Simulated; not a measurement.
# KCl3: a trial structure relaxed

Aim: relax KCl3 from this start, BiF3 (D0_3) type (Fm-3m, No. 225), and see where it ends.

Program: an electronic-structure code. Level of theory: DFT PBE, scalar-relativistic, plane waves, PAW. These are calculated values, not measurements.

## Step 1: The starting structure

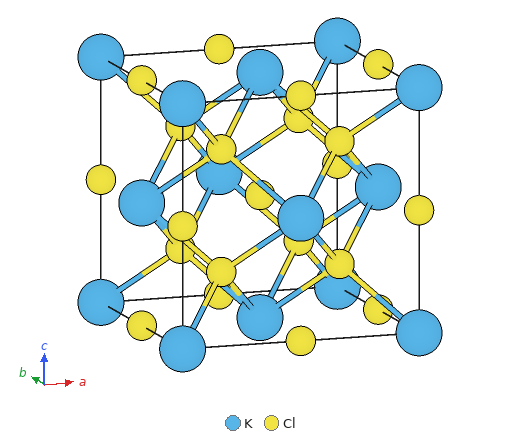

Start, viewed slightly off an axis; potassium blue, chlorine yellow. Atoms on the faces are drawn again on the opposite ones. The cell drawn here is the conventional one.

As a file:

```xyz
4
Lattice="0.0000 3.9909 3.9909 3.9909 0.0000 3.9909 3.9909 3.9909 0.0000" Properties=species:S:1:pos:R:3 pbc="T T T"
K     0.0000    0.0000    0.0000
Cl    3.9909    3.9909    3.9909
Cl    1.9955    1.9955    1.9955
Cl    5.9864    5.9864    5.9864
```

## Step 2: Quick check of gap, pressure and forces

The input, input.yaml:

```yaml
crystal:
  lattice:
    - [0.0, 3.9909161377, 3.9909161377]
    - [3.9909161377, 0.0, 3.9909161377]
    - [3.9909161377, 3.9909161377, 0.0]
  atoms:
    - { symbol: K, position: [0.0, 0.0, 0.0] }
    - { symbol: Cl, position: [0.5, 0.5, 0.5] }
    - { symbol: Cl, position: [0.25, 0.25, 0.25] }
    - { symbol: Cl, position: [0.75, 0.75, 0.75] }
basis:
  ecutwfc: 420
kpoints:
  mp_grid: { grid: [4, 4, 4] }
hamiltonian:
  xc: pbe
scf:
  occupations: { method: gaussian, width: 0.1 }
  lower_state_search: "off"
output:
  forces: true
  stress: true
  eigenvalues: true
```

Run with:

```bash
$ dft run input.yaml --threads 1 --pin off --max-ram 2560MiB --backend cpu --events-out ev --progress --plain --runs-dir out
```

The program printed, shortened:

```text
Warning: RAYON_NUM_THREADS=1 ignored (pool sized by the plan → 1); use --threads N
[...]
Pseudopotentials: kind: paw
Pseudopotential: K, paw, valence charge 9, recommended cutoff 420 eV (normal), K.paw
Pseudopotential: Cl, paw, valence charge 7, recommended cutoff 420 eV (normal), Cl.paw
Functional definition: PBE
[...]
Crystal: 4 atoms, lattice volume = 127.130 Å³
Basis set: ecut = 420 eV, 2445 PW (Γ), exchange–correlation on 80×80×80 points (8 copies of the dense FFT grid, shifted against one another)
Bands: 19, of which v1, the nominal top of the filled ones, is band 15 counted from 1 (14 counted from 0)
Symmetry: 48 space group operations
Space group: Fm-3m (ITA 225), of the structure as read, at distance tolerance 5.0e-5 Å
[...]
Entropy (-TS):   -0.109677 eV (-27.419 meV/atom)
Fermi energy:    0.051245 eV
[...]
--- Forces (eV/Å), atoms counted from 1 ---
  atom   1  K     -0.00000000     0.00000000    -0.00000000
  atom   2  Cl     0.00000000    -0.00000000    -0.00000000
  atom   3  Cl    -0.00000000     0.00000000    -0.00000000
  atom   4  Cl    -0.00000000     0.00000000    -0.00000000
[...]
--- Stress (GPa, compression-positive) ---
       -1.637801      -0.000000       0.000000
        0.000000      -1.637801      -0.000000
       -0.000000       0.000000      -1.637801
  P = ⅓ Tr σ = -1.6378 GPa (-16.378 kbar)
--- Band table (eV; the first three rows and the last of 8) ---
  k-point 0: bands = ["-27.5958", "-13.1605", "-12.4319", "-12.3779", "-11.0674", "-11.0674", "-11.0674", "-1.2172", "-1.2172", "-1.2172", "-1.0286", "-1.0286", "-1.0286", "0.0447", "0.0447", "0.0447", "6.1128", "7.9703", "7.9703"]
[...]
```

It took 1.5 s on 1 thread of Arm Neoverse V1, shared host; peak memory 0.32 GiB.

From the probe: pressure -1.6 GPa, largest force 0.00 eV/Å, gap on this mesh none (metal). The gap decides the next run's mesh: 10×10×10 points.

## Step 3: Relaxing cell and atoms

Changes to input.yaml since step 2:

```diff
@@ -13,3 +13,3 @@
 kpoints:
-  mp_grid: { grid: [4, 4, 4] }
+  mp_grid: { grid: [10, 10, 10] }
 hamiltonian:
@@ -18,3 +18,2 @@
   occupations: { method: gaussian, width: 0.1 }
-  lower_state_search: "off"
 output:
@@ -23 +22,6 @@
   eigenvalues: true
+relax:
+  adjacent_minimum: "off"
+  f_tol: 0.01
+  max_steps: 80
+  cell: { stress_tol: 0.05 }
```

Run with:

```bash
$ dft run input.yaml --threads 1 --pin off --max-ram 2560MiB --backend cpu --events-out ev --progress --plain --runs-dir out
```

The program printed:

```text
Warning: RAYON_NUM_THREADS=1 ignored (pool sized by the plan → 1); use --threads N
Engine: dft, aarch64-unknown-linux-gnu
[... 4 set-up lines as earlier in the session ...]
  parameter kappa = 0.804
  parameter beta = 0.06672455060314922
  exchange = pbe_x(kappa = kappa, mu = beta*pi^2/3)
  correlation = pbe_c(beta = beta)
Crystal: 4 atoms, lattice volume = 127.130 Å³
Basis set: ecut = 420 eV, 2445 PW (Γ), exchange–correlation on 80×80×80 points (8 copies of the dense FFT grid, shifted against one another)
Bands: 19, of which v1, the nominal top of the filled ones, is band 15 counted from 1 (14 counted from 0)
[... 2 set-up lines as earlier in the session ...]
k-points: 47 of 1000
Non-local potential: K, projectors of the file, l = 0: 3, l = 1: 2, l = 2: 2
Non-local potential: Cl, projectors of the file, l = 0: 2, l = 1: 2, l = 2: 2
PAW form: soft (Blöchl's): semilocal exchange-correlation on the pseudo side does not see the compensation charge
PAW one-centre angular grid: K, 110 points (default); XC on 64 Gauss nodes
PAW one-centre angular grid: Cl, 110 points (default); XC on 64 Gauss nodes
Initial density: superposition of atomic densities (neutral atoms: chi_scale 0, normalization atom), corrected by the library's trained network
Initial wavefunctions: pseudopotential atomic-orbital guess
Functional: x = pbe(κ = 0.804, μ = 0.2195149727645171), c = pbe(β = 0.06672455060314922)
SCF iter   1: F=—  HF=-4778.154307 eV  |F-HF|=—  |Δ(HF+E_count)|=         —  Δρ=3.71e-3  dr2=4.98e-2  ethr=1.77e-3  ⟨swp⟩=7.1  Hψ=4495  notcnv=0
preconditioner: auto → Kerker (q_TF=auto, 2.145 Å⁻¹)  [metal: Δε(μ)=0.005 eV  Ē_g=11.895 eV  σ=0.100 eV  W_gap=0.03  n_scr=14 (ndim 8)  ℏωp=17.4 eV  f_vac=0.000  D(μ)=22.62/eV (n_scr^D=386)]
SCF iter   2: F=—  HF=-4778.150259 eV  |F-HF|=—  |Δ(HF+E_count)|=   4.05e-3  Δρ=1.90e-3  dr2=1.42e-2  ethr=1.66e-4  ⟨swp⟩=1.0  Hψ=1269  notcnv=0
SCF iter   3: F=—  HF=-4778.148871 eV  |F-HF|=—  |Δ(HF+E_count)|=   1.39e-3  Δρ=3.32e-4  dr2=2.67e-4  ethr=4.73e-5  ⟨swp⟩=1.0  Hψ=893  notcnv=0
SCF iter   4: F=—  HF=-4778.148835 eV  |F-HF|=—  |Δ(HF+E_count)|=   3.52e-5  Δρ=1.44e-4  dr2=5.04e-5  ethr=8.90e-7  ⟨swp⟩=2.3  Hψ=1274  notcnv=0
SCF iter   5: F=—  HF=-4778.148836 eV  |F-HF|=—  |Δ(HF+E_count)|=   2.90e-7  Δρ=5.95e-5  dr2=5.20e-6  ethr=1.68e-7  ⟨swp⟩=2.0  Hψ=1595  notcnv=0
SCF iter   6: F=—  HF=-4778.148835 eV  |F-HF|=—  |Δ(HF+E_count)|=   7.28e-7  Δρ=1.66e-5  dr2=9.73e-7  ethr=1.73e-8  ⟨swp⟩=3.0  Hψ=1729  notcnv=0
SCF iter   7: F=-4778.148835 eV  HF=-4778.148835 eV  |F-HF|=9.97e-10  |Δ(HF+E_count)|=   1.02e-7  Δρ=3.85e-6  dr2=3.62e-8  ethr=3.33e-10  ⟨swp⟩=4.2  Hψ=4049  notcnv=0
SCF 1 converged in 7 iterations: F = -4778.148835 eV  dr2 = 3.62e-8
relax step   1: F+E_penalty+E_count = -4778.14883476 eV  Δ(F+E_penalty+E_count) = +0.000e0 eV  max|allowed force component| = 2.313e-18 eV/Å  Δτ_max = 0.0000 Å  P = -1.628 GPa  Ω = 127.130 Å³  (7 SCF iters, dr2 threshold 1.00e-7 eV, accepted)
Crystal: 4 atoms, lattice volume = 121.725 Å³
Basis set: ecut = 420 eV, 2421 PW (Γ), exchange–correlation on 80×80×80 points (8 copies of the dense FFT grid, shifted against one another)
Initial density: handed on by an earlier stage of this run
Initial wavefunctions: those handed on with the density
iter 1 solved again at ethr=6.41e-5 eV; its pass at ethr=3.10e-3 eV (dr2=1.92e-2 eV) is discarded
SCF iter   1: F=—  HF=-4778.202828 eV  |F-HF|=—  |Δ(HF+E_count)|=         —  Δρ=2.21e-3  dr2=1.93e-2  ethr=6.41e-5  ⟨swp⟩=1.0  Hψ=5258  notcnv=0
preconditioner: auto → Kerker (q_TF=auto, 2.160 Å⁻¹)  [metal: Δε(μ)=0.004 eV  Ē_g=12.019 eV  σ=0.100 eV  W_gap=0.02  n_scr=14 (ndim 8)  ℏωp=17.8 eV  f_vac=0.000  D(μ)=22.19/eV (n_scr^D=386)]
SCF iter   2: F=—  HF=-4778.200597 eV  |F-HF|=—  |Δ(HF+E_count)|=   2.23e-3  Δρ=1.27e-3  dr2=7.23e-3  ethr=6.41e-5  ⟨swp⟩=1.0  Hψ=893  notcnv=0
SCF iter   3: F=—  HF=-4778.198795 eV  |F-HF|=—  |Δ(HF+E_count)|=   1.80e-3  Δρ=3.55e-4  dr2=4.72e-4  ethr=2.41e-5  ⟨swp⟩=1.0  Hψ=893  notcnv=0
SCF iter   4: F=—  HF=-4778.198624 eV  |F-HF|=—  |Δ(HF+E_count)|=   1.72e-4  Δρ=1.08e-4  dr2=2.09e-5  ethr=1.57e-6  ⟨swp⟩=2.2  Hψ=1401  notcnv=0
SCF iter   5: F=—  HF=-4778.198631 eV  |F-HF|=—  |Δ(HF+E_count)|=   7.01e-6  Δρ=2.37e-5  dr2=7.88e-7  ethr=6.96e-8  ⟨swp⟩=2.7  Hψ=1639  notcnv=0
SCF iter   6: F=-4778.198632 eV  HF=-4778.198632 eV  |F-HF|=9.09e-8  |Δ(HF+E_count)|=   1.20e-6  Δρ=5.15e-6  dr2=3.18e-8  ethr=1.33e-9  ⟨swp⟩=6.9  Hψ=3940  notcnv=0
SCF 2 converged in 6 iterations: F = -4778.198632 eV  dr2 = 3.18e-8
relax step   2: F+E_penalty+E_count = -4778.19863200 eV  Δ(F+E_penalty+E_count) = -4.980e-2 eV  max|allowed force component| = 3.065e-17 eV/Å  Δτ_max = 0.0000 Å  P = -1.304 GPa  Ω = 121.725 Å³  energy of the carried Pulay correction = +2.190e-5 eV  (6 SCF iters, dr2 threshold 4.00e-7 eV, accepted)
Crystal: 4 atoms, lattice volume = 104.542 Å³
Basis set: ecut = 420 eV, 2085 PW (Γ), exchange–correlation on 80×80×80 points (8 copies of the dense FFT grid, shifted against one another)
iter 1 solved again at ethr=5.49e-4 eV; its pass at ethr=3.10e-3 eV (dr2=1.65e-1 eV) is discarded
SCF iter   1: F=—  HF=-4778.286263 eV  |F-HF|=—  |Δ(HF+E_count)|=         —  Δρ=7.11e-3  dr2=1.65e-1  ethr=5.49e-4  ⟨swp⟩=1.0  Hψ=5343  notcnv=0
preconditioner: auto → Kerker (q_TF=auto, 2.216 Å⁻¹)  [metal: Δε(μ)=0.004 eV  Ē_g=12.473 eV  σ=0.100 eV  W_gap=0.03  n_scr=14 (ndim 8)  ℏωp=19.2 eV  f_vac=0.000  D(μ)=20.53/eV (n_scr^D=338)]
SCF iter   2: F=—  HF=-4778.263433 eV  |F-HF|=—  |Δ(HF+E_count)|=   2.28e-2  Δρ=4.21e-3  dr2=6.54e-2  ethr=5.49e-4  ⟨swp⟩=1.9  Hψ=976  notcnv=0
SCF iter   3: F=—  HF=-4778.244687 eV  |F-HF|=—  |Δ(HF+E_count)|=   1.87e-2  Δρ=1.29e-3  dr2=3.98e-3  ethr=2.18e-4  ⟨swp⟩=3.2  Hψ=1594  notcnv=0
SCF iter   4: F=—  HF=-4778.243273 eV  |F-HF|=—  |Δ(HF+E_count)|=   1.41e-3  Δρ=2.94e-4  dr2=1.47e-4  ethr=1.33e-5  ⟨swp⟩=2.6  Hψ=1539  notcnv=0
SCF iter   5: F=—  HF=-4778.243290 eV  |F-HF|=—  |Δ(HF+E_count)|=   1.74e-5  Δρ=7.94e-5  dr2=1.44e-5  ethr=4.90e-7  ⟨swp⟩=2.2  Hψ=1487  notcnv=0
SCF iter   6: F=-4778.243296 eV  HF=-4778.243295 eV  |F-HF|=3.80e-7  |Δ(HF+E_count)|=   4.72e-6  Δρ=1.36e-5  dr2=1.75e-7  ethr=1.33e-9  ⟨swp⟩=5.6  Hψ=4866  notcnv=0
SCF 3 converged in 6 iterations: F = -4778.243296 eV  dr2 = 1.75e-7
relax step   3: F+E_penalty+E_count = -4778.24329558 eV  Δ(F+E_penalty+E_count) = -4.466e-2 eV  max|allowed force component| = 3.932e-17 eV/Å  Δτ_max = 0.0000 Å  P = +0.830 GPa  Ω = 104.542 Å³  energy of the carried Pulay correction = +9.834e-5 eV  (6 SCF iters, dr2 threshold 4.00e-7 eV, accepted)
Crystal: 4 atoms, lattice volume = 110.612 Å³
Basis set: ecut = 420 eV, 2109 PW (Γ), exchange–correlation on 80×80×80 points (8 copies of the dense FFT grid, shifted against one another)
iter 1 solved again at ethr=9.62e-5 eV; its pass at ethr=3.10e-3 eV (dr2=2.89e-2 eV) is discarded
SCF iter   1: F=—  HF=-4778.261283 eV  |F-HF|=—  |Δ(HF+E_count)|=         —  Δρ=2.87e-3  dr2=2.92e-2  ethr=9.62e-5  ⟨swp⟩=1.0  Hψ=5203  notcnv=0
preconditioner: auto → Kerker (q_TF=auto, 2.195 Å⁻¹)  [metal: Δε(μ)=0.004 eV  Ē_g=12.225 eV  σ=0.100 eV  W_gap=0.02  n_scr=14 (ndim 8)  ℏωp=18.7 eV  f_vac=0.000  D(μ)=21.18/eV (n_scr^D=338)]
SCF iter   2: F=—  HF=-4778.257684 eV  |F-HF|=—  |Δ(HF+E_count)|=   3.60e-3  Δρ=1.69e-3  dr2=1.14e-2  ethr=9.62e-5  ⟨swp⟩=1.0  Hψ=893  notcnv=0
SCF iter   3: F=—  HF=-4778.254683 eV  |F-HF|=—  |Δ(HF+E_count)|=   3.00e-3  Δρ=4.85e-4  dr2=6.86e-4  ethr=3.80e-5  ⟨swp⟩=1.3  Hψ=1046  notcnv=0
SCF iter   4: F=—  HF=-4778.254461 eV  |F-HF|=—  |Δ(HF+E_count)|=   2.22e-4  Δρ=1.21e-4  dr2=2.34e-5  ethr=2.29e-6  ⟨swp⟩=2.3  Hψ=1374  notcnv=0
SCF iter   5: F=—  HF=-4778.254466 eV  |F-HF|=—  |Δ(HF+E_count)|=   4.72e-6  Δρ=2.23e-5  dr2=7.89e-7  ethr=7.80e-8  ⟨swp⟩=2.3  Hψ=1468  notcnv=0
SCF iter   6: F=-4778.254467 eV  HF=-4778.254466 eV  |F-HF|=6.48e-8  |Δ(HF+E_count)|=   9.56e-7  Δρ=5.14e-6  dr2=2.77e-8  ethr=1.33e-9  ⟨swp⟩=7.3  Hψ=4128  notcnv=0
SCF 4 converged in 6 iterations: F = -4778.254467 eV  dr2 = 2.77e-8
relax step   4: F+E_penalty+E_count = -4778.25446653 eV  Δ(F+E_penalty+E_count) = -1.117e-2 eV  max|allowed force component| = 2.978e-17 eV/Å  Δτ_max = 0.0000 Å  P = -0.179 GPa  Ω = 110.612 Å³  energy of the carried Pulay correction = +7.007e-5 eV  (6 SCF iters, dr2 threshold 4.00e-7 eV, accepted)
Crystal: 4 atoms, lattice volume = 109.483 Å³
iter 1 solved again at ethr=3.01e-6 eV; its pass at ethr=3.10e-3 eV (dr2=9.04e-4 eV) is discarded
SCF iter   1: F=—  HF=-4778.255398 eV  |F-HF|=—  |Δ(HF+E_count)|=         —  Δρ=5.09e-4  dr2=9.05e-4  ethr=3.01e-6  ⟨swp⟩=1.9  Hψ=4857  notcnv=0
preconditioner: auto → Kerker (q_TF=auto, 2.199 Å⁻¹)  [metal: Δε(μ)=0.005 eV  Ē_g=12.328 eV  σ=0.100 eV  W_gap=0.03  n_scr=14 (ndim 8)  ℏωp=18.8 eV  f_vac=0.000  D(μ)=21.21/eV (n_scr^D=386)]
SCF iter   2: F=—  HF=-4778.255282 eV  |F-HF|=—  |Δ(HF+E_count)|=   1.15e-4  Δρ=3.01e-4  dr2=3.56e-4  ethr=3.01e-6  ⟨swp⟩=1.0  Hψ=893  notcnv=0
SCF iter   3: F=—  HF=-4778.255188 eV  |F-HF|=—  |Δ(HF+E_count)|=   9.48e-5  Δρ=8.99e-5  dr2=2.06e-5  ethr=1.19e-6  ⟨swp⟩=2.0  Hψ=1426  notcnv=0
SCF iter   4: F=—  HF=-4778.255172 eV  |F-HF|=—  |Δ(HF+E_count)|=   1.61e-5  Δρ=2.31e-5  dr2=8.58e-7  ethr=6.87e-8  ⟨swp⟩=2.4  Hψ=1573  notcnv=0
SCF iter   5: F=—  HF=-4778.255172 eV  |F-HF|=—  |Δ(HF+E_count)|=   1.30e-7  Δρ=6.46e-6  dr2=8.23e-8  ethr=2.86e-9  ⟨swp⟩=2.2  Hψ=1495  notcnv=0
SCF iter   6: F=-4778.255172 eV  HF=-4778.255172 eV  |F-HF|=3.48e-9  |Δ(HF+E_count)|=   2.85e-8  Δρ=1.32e-6  dr2=2.58e-9  ethr=2.68e-10  ⟨swp⟩=5.0  Hψ=3412  notcnv=0
SCF 5 converged in 6 iterations: F = -4778.255172 eV  dr2 = 2.58e-9
relax step   5: F+E_penalty+E_count = -4778.25517179 eV  Δ(F+E_penalty+E_count) = -7.053e-4 eV  max|allowed force component| = 2.602e-17 eV/Å  Δτ_max = 0.0000 Å  P = -0.018 GPa  Ω = 109.483 Å³  energy of the carried Pulay correction = +7.522e-5 eV  (6 SCF iters, dr2 threshold 8.04e-8 eV, accepted)
Basis set: ecut = 420 eV, 2109 PW (Γ), exchange–correlation on 72×72×72 points (8 copies of the dense FFT grid, shifted against one another)
Initial wavefunctions: pseudopotential atomic-orbital guess (no wavefunctions were taken with the density)
iter 1 solved again at ethr=1.96e-6 eV; its pass at ethr=3.10e-3 eV (dr2=5.88e-4 eV) is discarded
SCF iter   1: F=—  HF=-4778.255006 eV  |F-HF|=—  |Δ(HF+E_count)|=         —  Δρ=3.04e-5  dr2=1.24e-7  ethr=1.96e-6  ⟨swp⟩=2.1  Hψ=6376  notcnv=0
eigensolver tolerance schedule: the retry pair's looser diagonalisation over-reported the residual by 4752.15 of it (diagonalisation noise at an unbounded share of the residual, at the tolerance the schedule requests for it); recorded, not acted on — ethr = c·dr2/N_el stays at c = 1.0e-1
preconditioner: auto → Kerker (q_TF=auto, 2.199 Å⁻¹)  [metal: Δε(μ)=0.002 eV  Ē_g=12.313 eV  σ=0.100 eV  W_gap=0.01  n_scr=14 (ndim 8)  ℏωp=18.8 eV  f_vac=0.000  D(μ)=21.20/eV (n_scr^D=386)]
SCF iter   2: F=—  HF=-4778.255099 eV  |F-HF|=—  |Δ(HF+E_count)|=   9.34e-5  Δρ=1.56e-5  dr2=3.07e-8  ethr=4.12e-10  ⟨swp⟩=3.0  Hψ=2028  notcnv=0
SCF iter   3: F=—  HF=-4778.255100 eV  |F-HF|=—  |Δ(HF+E_count)|=   8.33e-8  Δρ=2.82e-6  dr2=1.38e-9  ethr=1.02e-10  ⟨swp⟩=2.7  Hψ=1723  notcnv=0
SCF iter   4: F=—  HF=-4778.255100 eV  |F-HF|=—  |Δ(HF+E_count)|=   3.02e-9  Δρ=3.48e-7  dr2=1.31e-10  ethr=4.58e-12  ⟨swp⟩=2.5  Hψ=1627  notcnv=0
iter 5 did not close the SCF: its close was put off for the readings that it lacked (scf_convergence_deferred on its scf_iter line)
SCF iter   5: F=-4778.255100 eV  HF=-4778.255100 eV  |F-HF|=0.00e0  |Δ(HF+E_count)|=  1.67e-10  Δρ=7.32e-8  dr2=9.40e-12  ethr=1.00e-12  ⟨swp⟩=2.6  Hψ=1613  notcnv=0
SCF iter   6: F=-4778.255100 eV  HF=-4778.255100 eV  |F-HF|=9.09e-13  |Δ(HF+E_count)|=  1.82e-12  Δρ=3.54e-8  dr2=1.24e-12  ethr=1.00e-12  ⟨swp⟩=2.8  Hψ=2995  notcnv=0
SCF 6 converged in 6 iterations: F = -4778.255100 eV  dr2 = 1.24e-12
relax step   6: F+E_penalty+E_count = -4778.25509956 eV  Δ(F+E_penalty+E_count) = +7.222e-5 eV  max|allowed force component| = 3.383e-17 eV/Å  Δτ_max = 0.0000 Å  P = -0.017 GPa  Ω = 109.483 Å³  stress off target by 1.72e-2 GPa  SCF on the basis re-selected at this cell (its energy is not comparable with the rows above)  (6 SCF iters)
basis re-selected at this cell: Δ(F+E_penalty+E_count) = +7.222e-5 eV, ΔP = +0.000 GPa vs the last step (what re-selecting the basis moved, of the pressure what is left beyond the Pulay correction that the steps carried, after the strain that the cell walked since its last selection, with what the two solves' SCF thresholds leave and, on support functions, any second-order correction that the steps lacked; it is no measure of the basis error at this ecutwfc). The dense FFT grid was sized anew with the basis: this SCF ran on 36×36×36 points, the steps before it on 40×40×40, so part of this shift can come from that change (see relax.cell in the input reference). This SCF's stress stands 1.72e-2 GPa from its target on what of the cell is left free (relax.cell.stress_tol is 5.00e-2 GPa) and its largest allowed force component is 3.38e-17 eV/Å (relax.f_tol is 1.00e-2 eV/Å): within both
SCF converged after 6 iterations
Free energy (F): -4778.255100 eV
Harris-Foulkes:  -4778.255100 eV  (|F-HF|=9.09e-13)
Internal energy: -4778.149077 eV  (E = F + TS)
E sigma→0 (E₀):  -4778.202089 eV
Entropy (-TS):   -0.106022 eV (-26.506 meV/atom)
Fermi energy:    1.322050 eV
--- Per-component energies (eV) ---
  E_band       = -176.969320
  E_kinetic    = 731.710000
  E_local      = -1204.311264  (includes V_loc(G=0)·N_el)
  E_nonlocal   = 98.367963
  E_hartree    = 370.676102
  E_xc         = -452.789456
  E_vxc        = -525.790316  (∫ρ·V_xc dr)
  E_paw        = -2758.657451  (= ΣΔE_a)
  E_vpaw       = -18.298200  (= ΣTr[D̂ρ^β])
  E_aug_tail   = 0.000272  (compensation charges beyond the density's cutoff)
  E_ewald      = -1563.145243
  E_smearing   = -0.106022  (= −TS)
  E_closure    = 0.000000  (closes the sum)
  Σ components = -4778.255100   (vs F -4778.255100, Δ=0.00e0)
--- Forces (eV/Å), atoms counted from 1 ---
  atom   1  K     -0.00000000     0.00000000     0.00000000
  atom   2  Cl     0.00000000    -0.00000000    -0.00000000
  atom   3  Cl     0.00000000     0.00000000     0.00000000
  atom   4  Cl    -0.00000000    -0.00000000    -0.00000000
  max |Σ_I F_I| component: 8.10e-18 eV/Å
--- Stress (GPa, compression-positive) ---
       -0.017248       0.000000       0.000000
        0.000000      -0.017248       0.000000
        0.000000       0.000000      -0.017248
  P = ⅓ Tr σ = -0.0172 GPa (-0.172 kbar)
--- Band table (eV; the first three rows and the last of 47) ---
  k-point 0: bands = ["-26.1590", "-12.3310", "-11.3289", "-11.2044", "-9.6533", "-9.6533", "-9.6533", "-0.3094", "-0.3094", "-0.3094", "-0.1333", "-0.1333", "-0.1333", "1.3173", "1.3173", "1.3173", "7.8906", "8.9678", "8.9678"]
  k-point 1: bands = ["-26.1589", "-12.3136", "-11.3389", "-11.2234", "-9.6539", "-9.6539", "-9.6462", "-0.4912", "-0.4059", "-0.4059", "-0.0297", "-0.0297", "0.1417", "1.2174", "1.3118", "1.3118", "8.0719", "9.0868", "9.0868"]
  k-point 2: bands = ["-26.1586", "-12.2635", "-11.3703", "-11.2738", "-9.6553", "-9.6553", "-9.6260", "-0.6219", "-0.5375", "-0.5375", "0.1200", "0.1200", "0.4780", "1.0145", "1.2996", "1.2996", "8.5454", "9.4276", "9.4276"]
  k-point 46: bands = ["-26.1574", "-11.8928", "-11.6099", "-11.5406", "-9.6620", "-9.6176", "-9.5760", "-1.2314", "-0.7390", "-0.3862", "-0.1176", "0.9179", "0.9742", "1.1366", "1.2650", "1.2653", "9.4064", "10.0290", "10.1977"]
--- Relaxed structure (5 steps of the walk, 5 accepted, 1 SCFs on fresh bases) ---
  F+E_penalty+E_count = -4778.25509956 eV   max|allowed force component| = 3.383e-17 eV/Å   (the final SCF, on the basis selected at the relaxed cell)
  cell:  # Å, volume = 109.4826 Å³
    - [-2.8916241469962942e-33, 3.796980237863401, 3.796980237863401]
    - [3.796980237863401, -1.7579028330209317e-33, 3.796980237863401]
    - [3.796980237863401, 3.796980237863401, -1.0827665569903131e-33]
  atoms:
    - { symbol: K, position: [5.863201949799408e-34, -4.764833392490506e-34, -6.161043309161205e-34] }
    - { symbol: Cl, position: [0.5, 0.5, 0.5] }
    - { symbol: Cl, position: [0.25, 0.25, 0.25] }
    - { symbol: Cl, position: [0.75, 0.75, 0.75] }
```

It took 40 s on 1 thread of Arm Neoverse V1, shared host; peak memory 0.41 GiB.

Relaxation path:

| step | E - E(step 1) (eV/cell) | largest force component (eV/Å) | pressure (GPa) | volume (Å³) |
| --- | --- | --- | --- | --- |
| 1 | 0.0000 | 0.0000 | -1.63 | 127.13 |
| 2 | -0.0498 | 0.0000 | -1.30 | 121.73 |
| 3 | -0.0945 | 0.0000 | 0.83 | 104.54 |
| 4 | -0.1056 | 0.0000 | -0.18 | 110.61 |
| 5 | -0.1063 | 0.0000 | -0.02 | 109.48 |
| 6 | -0.1063 | 0.0000 | -0.02 | 109.48 |

Step 1 is the start. Step 6 repeats the geometry before it on a plane-wave basis chosen anew for that cell, so its energy need not be comparable with the rows above.

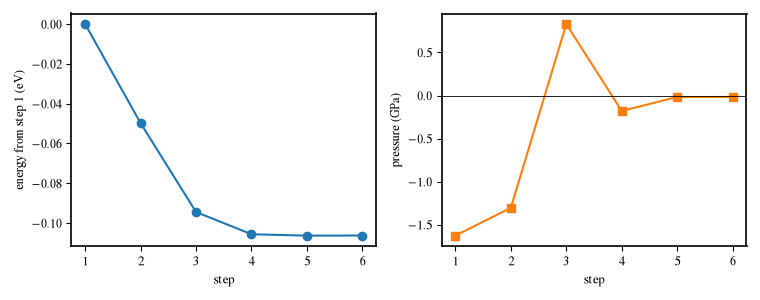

Energy and pressure along the relaxation.

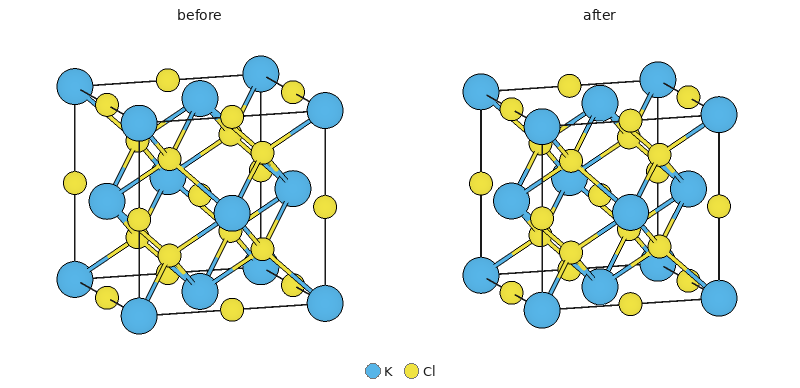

The structure before (left) and after (right) the relaxation, drawn at the same scale.

Lengths and angles in the start's conventional setting:

|  | before | after | change |
| --- | --- | --- | --- |
| a (Å) | 7.982 | 7.594 | -4.9 % |
| b (Å) | 7.982 | 7.594 | -4.9 % |
| c (Å) | 7.982 | 7.594 | -4.9 % |
| volume (Å³/atom) | 31.78 | 27.37 | -13.9 % |
| shortest distance (Å) | 3.456 | 3.288 | -4.9 % |
| space group (0.01 Å) | Fm-3m | Fm-3m | same |

Forces and stress were held to the start's 48 operations: a distortion of lower symmetry was not tested.

(Part 1 of 2 ends here.)
